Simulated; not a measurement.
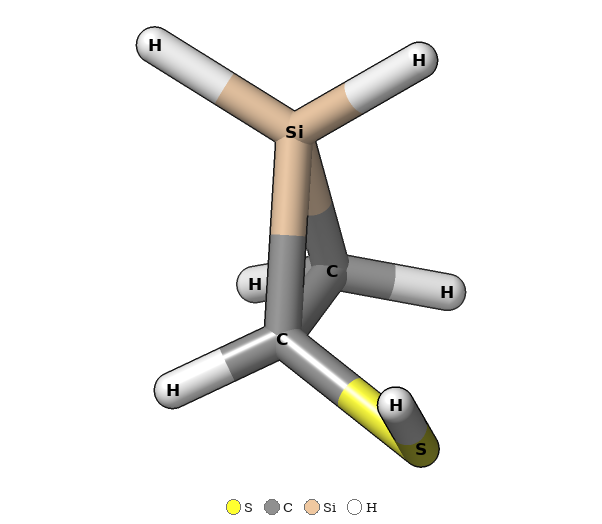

Starting geometry of the run.

The calculation was set up as follows.

```yaml
crystal:
  periodic: [false, false, false]
  atoms:
    - {symbol: S, position_ang: [-1.675721, 0.435790, -1.210555]}
    - {symbol: C, position_ang: [-0.074981, 0.586433, -0.434850]}
    - {symbol: C, position_ang: [0.810581, -0.674647, -0.555589]}
    - {symbol: Si, position_ang: [0.300200, -0.267541, 1.169301]}
    - {symbol: H, position_ang: [-2.408908, 1.075953, -0.285566]}
    - {symbol: H, position_ang: [0.439894, 1.515403, -0.662450]}
    - {symbol: H, position_ang: [1.833387, -0.503171, -0.874532]}
    - {symbol: H, position_ang: [0.348660, -1.526571, -1.044045]}
    - {symbol: H, position_ang: [-0.776565, -1.039388, 1.818385]}
    - {symbol: H, position_ang: [1.286552, 0.346641, 2.082903]}
basis:
  gaussian: {orbitals: "6-31G*"}
hamiltonian: {xc: {name: r2SCAN}, dispersion: rvv10}
md: {timestep: 1 fs, n_steps: 30, ensemble: nve, temperature: 300, initial_velocities: maxwell_boltzmann, seed: 539}
```

Command:

```sh
dft run in.yaml --threads 2 --pin off --events-out ev --progress --plain --max-ram 4352MiB
```

Result (its end):

```
mean field -20877.42580071 eV, -767.2312469486 hartree, gradient 2.7e-5 eV, S^2 0.000000; 1 other end points of the search recorded, 0 dependent functions left out
the calculation of the forces begins
reference -20877.42581024 eV, -767.2312472988 hartree; 24, 24 occupied and 56, 56 virtual orbitals, 1014 factors
md step    30: t =    30.00 fs  T =   149.5 K  F+E_penalty+E_count = -20877.42580071 eV  E_kin = 0.154613 eV  conserved = -20877.27118780 eV  (48 SCF iters)
Total energy: -20877.42581024 eV, -767.2312472988 hartree
Atom 0 at    -1.715042     0.462492    -1.187659 Å, force     0.899797    -0.065337     0.285984 eV/Å
Atom 1 at     0.018056     0.561947    -0.504182 Å, force    -0.776028     0.473387     0.075733 eV/Å
Atom 2 at     0.896667    -0.699007    -0.525174 Å, force     0.175097    -0.266125    -0.844659 eV/Å
Atom 3 at     0.266184    -0.255245     1.151470 Å, force     0.179722     0.195243     0.294681 eV/Å
Atom 4 at    -2.312910     0.376794     0.018520 Å, force    -0.198361     0.051440    -0.159343 eV/Å
Atom 5 at     0.467901     1.531998    -0.717487 Å, force     0.139168    -0.142586    -0.134983 eV/Å
Atom 6 at     1.962399    -0.553232    -0.803440 Å, force    -0.608013    -0.084292     0.253079 eV/Å
Atom 7 at     0.425106    -1.540485    -1.040302 Å, force     0.202324    -0.003059     0.013126 eV/Å
Atom 8 at    -0.990187    -0.829877     1.670727 Å, force     0.063507    -0.231687     0.158971 eV/Å
Atom 9 at     1.234746     0.273829     2.138985 Å, force    -0.077213     0.073015     0.057410 eV/Å
Dipole moment:     0.233346    -0.043895     0.292140 e Å
```

The run converged.

Timing: the run behind this (10 atoms in its input) took 53 s on 2 threads of AMD EPYC 9R45. The host was shared with other jobs. The program was a development build.
